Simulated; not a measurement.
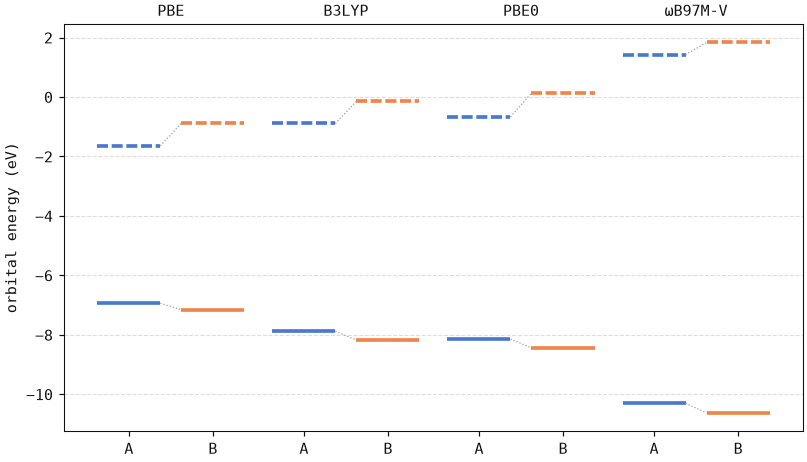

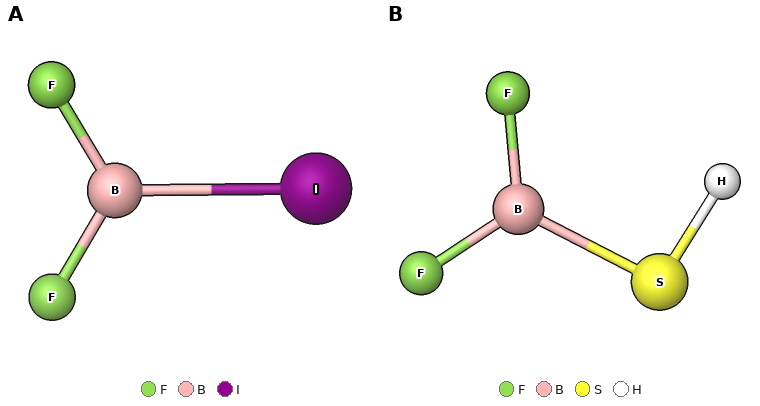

One change: A, BIF₂ (SMILES FB(F)I), becomes B, BHSF₂ (SMILES FB(F)S). I on B is replaced by SH. HOMO (solid) and LUMO (dashed) computed in def2-TZVPP at PBE0-D4/def2-TZVP geometries, both minima by their frequencies, gas phase. Empty levels above zero depend strongly on the basis.

Question: What does the change do to HOMO and LUMO?

Answer: PBE: the HOMO falls by 0.22 eV, the LUMO rises by 0.76 eV, and the separation goes from 5.29 to 6.27 eV. B3LYP: the HOMO falls by 0.30 eV, the LUMO rises by 0.75 eV, and the separation goes from 6.99 to 8.04 eV. PBE0: the HOMO falls by 0.30 eV, the LUMO rises by 0.80 eV, and the separation goes from 7.48 to 8.58 eV. ωB97M-V: the HOMO falls by 0.33 eV, the LUMO rises by 0.41 eV, and the separation goes from 11.72 to 12.46 eV.

Question: Do the functionals agree on the effect?

Answer: They agree on the direction for both levels; the HOMO shift lies between −0.33 and −0.22 eV and the LUMO shift between 0.41 and 0.80 eV, while the separations themselves differ by up to 6.4 eV between functionals.

Note: core potentials past krypton; spin-orbit coupling is left out, and with I it can shift these values.
